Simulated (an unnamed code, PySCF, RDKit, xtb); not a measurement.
# CHNSe: from the formula to a structure, part 2 of 2

Given the formula CHNSe and nothing else, which arrangement of the atoms is the most stable in the gas at 298.15 K, and what are its properties?

xtb, the unnamed code and PySCF; isolated molecules.

## (13) Frequencies after a tight-binding relaxation (GFN2-xTB)

start.xyz reads:

```xyz
4
c179a
C     -1.355899    -0.786860     1.685255
N     -1.015474    -1.571832     2.525948
Se    -1.901306     0.435056     0.619204
H     -0.562233    -2.468704     2.479541
```

Command:

```
xtb start.xyz --gfn 2 --ohess tight
```

The log of the run (excerpt; [...] marks lines left out):

```text
* xtb version 6.7.1
[...]
          :  # basis functions                  19          :
[...]
          :  # electrons                        16          :
[...]
          :  Hamiltonian                  GFN2-xTB          :
[...]
          :  net charge                          0          :
          :  unpaired electrons                  0          :
[...]
   *** convergence criteria satisfied after 11 iterations ***
[...]
   *** GEOMETRY OPTIMIZATION CONVERGED AFTER 12 ITERATIONS ***
[...]
   *** convergence criteria satisfied after 3 iterations ***
[...]
         ::                     SUMMARY                     ::
         :::::::::::::::::::::::::::::::::::::::::::::::::::::
         :: total energy              -8.716395464746 Eh    ::
         :: gradient norm              0.000049709822 Eh/a0 ::
         :: HOMO-LUMO gap              3.448274214765 eV    ::
         ::.................................................::
         :: SCC energy                -8.841892681295 Eh    ::
         :: -> isotropic ES            0.008675472659 Eh    ::
         :: -> anisotropic ES          0.000029868144 Eh    ::
         :: -> anisotropic XC          0.008470065002 Eh    ::
         :: -> dispersion             -0.001699092244 Eh    ::
         :: repulsion energy           0.125497216549 Eh    ::
         :: add. restraining           0.000000000000 Eh    ::
         :: total charge               0.000000000000 e     ::
         :::::::::::::::::::::::::::::::::::::::::::::::::::::
[...]
         8        2.0000           -0.3929758             -10.6934 (HOMO)
         9                         -0.2662542              -7.2451 (LUMO)
[...]
     #   Z          covCN         q      C6AA      α(0)
     1   6 C        1.891     0.155    27.359     8.448
     2   7 N        1.793    -0.207    26.317     7.599
     3  34 Se       1.002    -0.165   232.199    26.704
     4   1 H        0.861     0.217     1.022     1.584
[...]
molecular dipole:
                 x           y           z       tot (Debye)
 q only:        0.365      -0.772       0.349
   full:        0.436      -0.901       0.251       2.623
molecular quadrupole (traceless):
[...]
          | TOTAL ENERGY               -8.716395464747 Eh   |
          | TOTAL ENTHALPY             -8.694159401769 Eh   |
          | TOTAL FREE ENERGY          -8.724153272318 Eh   |
          | GRADIENT NORM               0.000049185326 Eh/α |
[...]
```

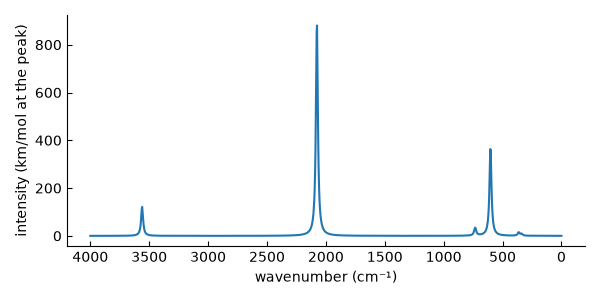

Harmonic infrared spectrum, unscaled, lines broadened by 10 cm⁻¹.

## (14) Electronic excitations (TD-CAM-B3LYP/def2-SVPD)

An in-house driver calls PySCF's response routines at TD-CAM-B3LYP/def2-SVPD; it has no typed input.

The log of the run:

```text
coarse grid: 20104 points
cycle   1  E = -2494.6713008081  dE = -4.700e-01  |g| = 3.743e-01  |ddm| = 3.139e+00
cycle   2  E = -2494.6422278829  dE =  2.907e-02  |g| = 5.216e-01  |ddm| = 1.176e+00
cycle   3  E = -2494.7097179296  dE = -6.749e-02  |g| = 5.685e-02  |ddm| = 6.082e-01
cycle   4  E = -2494.7101877887  dE = -4.699e-04  |g| = 1.189e-02  |ddm| = 7.950e-02
cycle   5  E = -2494.7102089389  dE = -2.115e-05  |g| = 6.099e-03  |ddm| = 2.332e-02
cycle   6  E = -2494.7102176915  dE = -8.753e-06  |g| = 2.657e-03  |ddm| = 1.032e-02
final grid: 40648 points
cycle   7  E = -2494.7102021427  dE =  2.138e-06  |g| = 4.334e-03  |ddm| = 9.023e-03
cycle   8  E = -2494.7101931516  dE =  8.991e-06  |g| = 7.472e-03  |ddm| = 1.272e-02
cycle   9  E = -2494.7102072848  dE = -1.413e-05  |g| = 2.698e-04  |ddm| = 7.940e-03
cycle  10  E = -2494.7102073215  dE = -3.666e-08  |g| = 1.422e-04  |ddm| = 5.066e-04
cycle  11  E = -2494.7102073453  dE = -2.377e-08  |g| = 9.111e-05  |ddm| = 7.231e-04
cycle  12  E = -2494.7102073494  dE = -4.072e-09  |g| = 3.212e-06  |ddm| = 3.095e-04
cycle  13  E = -2494.7102073494  dE = -1.819e-12  |g| = 1.186e-06  |ddm| = 1.291e-05
converged SCF energy = -2494.7102073494

Static polarisability (au): isotropic 49.146, principal 35.157 35.255 77.026

Singlet excitations
state   eV       nm        f      main configurations
  1   3.9378    314.9   0.00002   H->L 0.97
  2   4.7140    263.0   0.01096   H-1->L 0.60, H->L+1 0.38
  3   5.2573    235.8   0.00032   H-1->L+1 0.97
  4   6.2113    199.6   0.03243   H->L+2 0.87, H->L+3 0.09
  5   6.5372    189.7   0.03225   H-1->L+2 0.89
  6   6.7397    184.0   0.00584   H->L+3 0.70, H->L+2 0.11, H->L+6 0.09
  7   6.8911    179.9   0.72858   H->L+1 0.53, H-1->L 0.31
  8   7.0879    174.9   0.00557   H-1->L+3 0.72, H-1->L+6 0.09, H-1->L+2 0.08

Triplet excitations (Tamm-Dancoff, eV): 3.6251 3.6642 4.4260
```

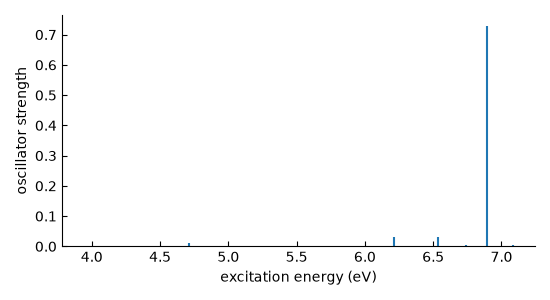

Vertical excitations as sticks.

The roots found:

```tsv
excited state	energy (eV)	strength
1	3.938	0.0000
2	4.714	0.0110
3	5.257	0.0003
4	6.211	0.0324
5	6.537	0.0323
6	6.740	0.0058
7	6.891	0.7286
8	7.088	0.0056
```

## (15) NMR shieldings (GIAO PBE0/pcSseg-1)

An in-house driver calls PySCF's response routines at GIAO PBE0/pcSseg-1; it has no typed input.

The log of the run:

```text
coarse grid: 20104 points
cycle   1  E = -2494.3040182087  dE = -5.795e-01  |g| = 6.860e-01  |ddm| = 2.312e+00
cycle   2  E = -2494.2811323401  dE =  2.289e-02  |g| = 5.422e-01  |ddm| = 5.482e-01
cycle   3  E = -2494.3105085973  dE = -2.938e-02  |g| = 3.037e-01  |ddm| = 4.760e-01
cycle   4  E = -2494.3318809139  dE = -2.137e-02  |g| = 4.311e-02  |ddm| = 2.027e-01
cycle   5  E = -2494.3320534738  dE = -1.726e-04  |g| = 1.406e-02  |ddm| = 2.580e-02
cycle   6  E = -2494.3321042591  dE = -5.079e-05  |g| = 5.115e-03  |ddm| = 1.721e-02
cycle   7  E = -2494.3321110696  dE = -6.811e-06  |g| = 8.374e-04  |ddm| = 6.316e-03
final grid: 40648 points
cycle   8  E = -2494.3321085085  dE =  7.544e-07  |g| = 1.856e-03  |ddm| = 3.086e-03
cycle   9  E = -2494.3321039646  dE =  4.544e-06  |g| = 4.429e-03  |ddm| = 6.328e-03
cycle  10  E = -2494.3321094925  dE = -5.528e-06  |g| = 2.423e-04  |ddm| = 4.287e-03
cycle  11  E = -2494.3321095011  dE = -8.617e-09  |g| = 6.419e-05  |ddm| = 1.663e-04
cycle  12  E = -2494.3321095021  dE = -9.882e-10  |g| = 1.397e-05  |ddm| = 4.898e-05
converged SCF energy = -2494.3321095021

GIAO shielding tensors (ppm)
atom      isotropic    diamagn.    paramagn.     s11        s22        s33       span
  0 C       10.817     265.048    -254.231   -140.295   -104.620    277.367    417.662
  1 N      131.424     329.380    -197.956    -33.568     68.810    359.031    392.599
  2 Se    2130.901    2998.067    -867.166   1690.773   1887.932   2813.998   1123.225
  3 H       26.720      32.045      -5.324     18.610     21.591     39.960     21.350
```

Isotropic shieldings, averaged over atoms that the bond graph makes equivalent (absolute, not shifts; non-relativistic, which misses 10 ppm and more beside bromine and heavier atoms):

```tsv
atoms	shielding (ppm)
C1	10.8
N2	131.4
Se3	2130.9
H4	26.72
```

## (16) The cation at the same geometry (PBE0/def2-TZVPD)

input.yaml reads:

```yaml
crystal:
  periodic: [false, false, false]
  atoms:
    - {symbol: C, position_ang: [-1.355899, -0.786860, 1.685255]}
    - {symbol: N, position_ang: [-1.015474, -1.571832, 2.525948]}
    - {symbol: Se, position_ang: [-1.901306, 0.435056, 0.619204]}
    - {symbol: H, position_ang: [-0.562233, -2.468704, 2.479541]}
basis:
  gaussian:
    orbitals: def2-TZVPD
hamiltonian:
  xc: {name: PBE0}
total_charge: 1
magnetization:
  spin_polarized: true
  initial_magnetization: 1
```

Command:

```
dft run input.yaml --threads 2 --pin off --max-ram 4350MiB --events-out events.jsonl --progress --plain --runs-dir runs
```

The log of the run:

```text
Warning: RAYON_NUM_THREADS=2 ignored (pool sized by the plan → 2); use --threads N
[... 2 set-up lines as earlier in the session ...]
  parameter a = 0.25
  parameter kappa = 0.804
  parameter beta = 0.06672455060314922
  exchange = (1 - a)*pbe_x(kappa = kappa, mu = beta*pi^2/3) + a*exact_x
  correlation = pbe_c(beta = beta)
857 factors; their error is unknown
mean field evaluation 1: about -67845.8527 eV, gradient 7.4e1 eV
mean field evaluation 2: about -67689.4616 eV, gradient 1.6e2 eV
mean field evaluation 4: about -67869.9124 eV, gradient 2.6e1 eV
mean field evaluation 8: about -67872.7392 eV, gradient 1.8e-1 eV
mean field evaluation 16: about -67873.0334 eV, gradient 2.7e-3 eV
mean field evaluation 32: about -67873.0170 eV, gradient 1.3e0 eV
mean field -67873.03342557 eV, -2494.2879723952 hartree, gradient 4.6e-6 eV, S^2 0.769507; 1 other end points of the search recorded, 0 dependent functions left out
reference -67873.03344694 eV, -2494.2879731805 hartree; 24, 23 occupied and 116, 117 virtual orbitals, 857 factors
Total energy: -67873.03344694 eV, -2494.2879731805 hartree
```

Wall time 16 s (2 threads of Intel Xeon at 2.50GHz (Skylake/Cascade Lake), shared host); peak memory 0.48 GiB.

Difference from the parent: 9.47 eV.

## (17) The anion at the same geometry (PBE0/def2-TZVPD)

input.yaml: that of step 16 with these lines changed.

```diff
@@ -1 +1,4 @@
+basis:
+  gaussian:
+    orbitals: def2-TZVPD
 crystal:
@@ -7,8 +10,3 @@
     - {symbol: H, position_ang: [-0.562233, -2.468704, 2.479541]}
-basis:
-  gaussian:
-    orbitals: def2-TZVPD
-hamiltonian:
-  xc: {name: PBE0}
-total_charge: 1
+total_charge: -1
 magnetization:
@@ -16 +14,5 @@
   initial_magnetization: 1
+hamiltonian:
+  xc: {name: PBE0}
+scf:
+  lower_state_search: "off"
```

Command:

```
dft run input.yaml --threads 2 --pin off --max-ram 4350MiB --events-out events.jsonl --progress --plain --runs-dir runs
```

The log of the run (excerpt; [...] marks lines left out):

```text
Warning: RAYON_NUM_THREADS=2 ignored (pool sized by the plan → 2); use --threads N
[... 2 set-up lines as earlier in the session ...]
[...]
857 factors; their error is unknown
[...]
mean field -67882.04350619 eV, -2494.6190867508 hartree, gradient 1.2e-6 eV, S^2 0.757554; 0 other end points of the search recorded, 0 dependent functions left out
reference -67882.04354037 eV, -2494.6190880068 hartree; 25, 24 occupied and 115, 116 virtual orbitals, 857 factors
Total energy: -67882.04354037 eV, -2494.6190880068 hartree
Checks for a lower state left out: stability, starts, cluster_reference, orbital_swaps, neighbouring_geometries, increment
```

Run time: 6.9 s. Hardware: 2 threads of Intel Xeon at 2.50GHz (Skylake/Cascade Lake), shared host.

Parent less the species with the added electron: -0.46 eV. The extra electron isn't bound at this geometry, so the number measures the basis, not the molecule.

## (18) The triplet at the same geometry (PBE0/def2-TZVPD)

input.yaml reads:

```yaml
crystal:
  periodic: [false, false, false]
  atoms:
    - {symbol: C, position_ang: [-1.355899, -0.786860, 1.685255]}
    - {symbol: "N", position_ang: [-1.015474, -1.571832, 2.525948]}
    - {symbol: Se, position_ang: [-1.901306, 0.435056, 0.619204]}
    - {symbol: H, position_ang: [-0.562233, -2.468704, 2.479541]}
basis:
  gaussian: {orbitals: def2-TZVPD}
magnetization: {spin_polarized: true, initial_magnetization: 2}
hamiltonian: {xc: pbe0}
```

Command:

```
dft run input.yaml --threads 2 --pin off --max-ram 4350MiB --events-out events.jsonl --progress --plain --runs-dir runs
```

The log of the run (excerpt; [...] marks lines left out):

```text
Warning: RAYON_NUM_THREADS=2 ignored (pool sized by the plan → 2); use --threads N
[... 7 set-up lines as earlier in the session ...]
857 factors; their error is unknown
mean field evaluation 1: about -67869.1531 eV, gradient 4.5e1 eV
mean field evaluation 2: about -67809.7788 eV, gradient 9.9e1 eV
mean field evaluation 4: about -67877.5447 eV, gradient 1.5e1 eV
mean field evaluation 8: about -67878.4829 eV, gradient 1.2e-1 eV
mean field evaluation 16: about -67878.7766 eV, gradient 2.2e-3 eV
mean field evaluation 32: about -67878.8319 eV, gradient 1.6e-3 eV
mean field -67878.83186668 eV, -2494.5010611758 hartree, gradient 6.9e-6 eV, S^2 2.009329; 6 other end points of the search recorded, 0 dependent functions left out
reference -67878.83190824 eV, -2494.5010627030 hartree; 25, 23 occupied and 115, 117 virtual orbitals, 857 factors
Total energy: -67878.83190824 eV, -2494.5010627030 hartree
```

Wall time 36 s (2 threads of Intel Xeon at 2.50GHz (Skylake/Cascade Lake), shared host); peak memory 0.46 GiB.

It lies 3.67 eV above the singlet.

## (19) Stability of the closed-shell solution (PBE0/def2-SVP)

input.py reads:

```python
from pyscf import gto, dft

molecule = gto.M(
    atom=[
    ('C', (-1.355899, -0.786860, 1.685255)),
    ('N', (-1.015474, -1.571832, 2.525948)),
    ('Se', (-1.901306, 0.435056, 0.619204)),
    ('H', (-0.562233, -2.468704, 2.479541)),
],
    max_memory=3100,
    basis='def2-svp',
    charge=0,
    verbose=3,
    spin=0,
)

mf = dft.RKS(molecule)
mf.xc = 'pbe0'
mf = mf.density_fit(auxbasis='def2-universal-jkfit')
mf.max_cycle = 100
mf.grids.level = 3
mf.kernel()
if not mf.converged:
    mf = mf.newton().run(mf.mo_coeff, mf.mo_occ)

e_final = mf.e_tot
print(f'total energy: {e_final:.8f} hartree')
mo_i, mo_e, stable_i, stable_e = mf.stability(internal=True, external=True, return_status=True)
print('stable: internal', stable_i, 'external', stable_e)
```

Command:

```
OMP_NUM_THREADS=2 python input.py
```

The log of the run:

```text
converged SCF energy = -2494.23475785095
total energy: -2494.23475785 hartree
<class 'pyscf.df.df_jk.DFRKS'> wavefunction is stable in the internal stability analysis
<class 'pyscf.df.df_jk.DFRKS'> wavefunction is stable in the real -> complex stability analysis
<class 'pyscf.df.df_jk.DFRKS'> wavefunction is stable in the RHF/RKS -> UHF/UKS stability analysis
stable: internal True external True
```

## (20) Summary of results

What follows sums up all 2 parts.

| quantity | value |
| --- | --- |
| lowest structure found | N=C=[Se], singlet |
| next finalist | N#C[SeH], singlet, 2.3 kcal/mol higher in G |
| share at equilibrium, among the finalists | 98.1 % |
| funnel | 20 starts, 8 minima at GFN2-xTB, 7 screening runs, 3 relaxed, 3 ranked |
| harmonic wavenumbers, lowest and highest (r2SCAN-D4/def2-TZVP) | 422 and 3662 cm⁻¹ |
| rotational constants, same geometry | 37.19, 0.1327, 0.1322 cm⁻¹ |
| dipole moment (PBE0/def2-TZVPD) | 1.98 D |
| HOMO energy (PBE0/def2-TZVPD) | -7.18 eV |
| LUMO energy (PBE0/def2-TZVPD) | -1.40 eV |
| HOMO–LUMO gap (PBE0/def2-TZVPD) | 5.78 eV |
| lowest excitation (TD-CAM-B3LYP/def2-SVPD) | 3.94 eV (f = 0.000) |
| strongest of the states computed, same level | 6.89 eV (f = 0.729) |
| lowest triplet excitation, same level, Tamm-Dancoff | 3.63 eV |
| vertical ionisation energy | 9.47 eV |
| vertical electron affinity | -0.46 eV (unbound: the value depends on the basis) |
| vertical triplet less singlet | +3.67 eV |

What this shows: The search ends on `N=C=[Se]`. The margin, 2.3 kcal/mol, is modest. GFN2-xTB, r2SCAN-D4/def2-SVP, r2SCAN-D4/def2-TZVP, HF/def2-TZVPP and MP2/def2-TZVPP already put its bonding pattern lowest among the structures in one piece; HF/STO-3G favours the singlet N#C[SeH]. The search is not exhaustive (a finite list of starts, one conformer a finalist), so a lower isomer can't be ruled out.
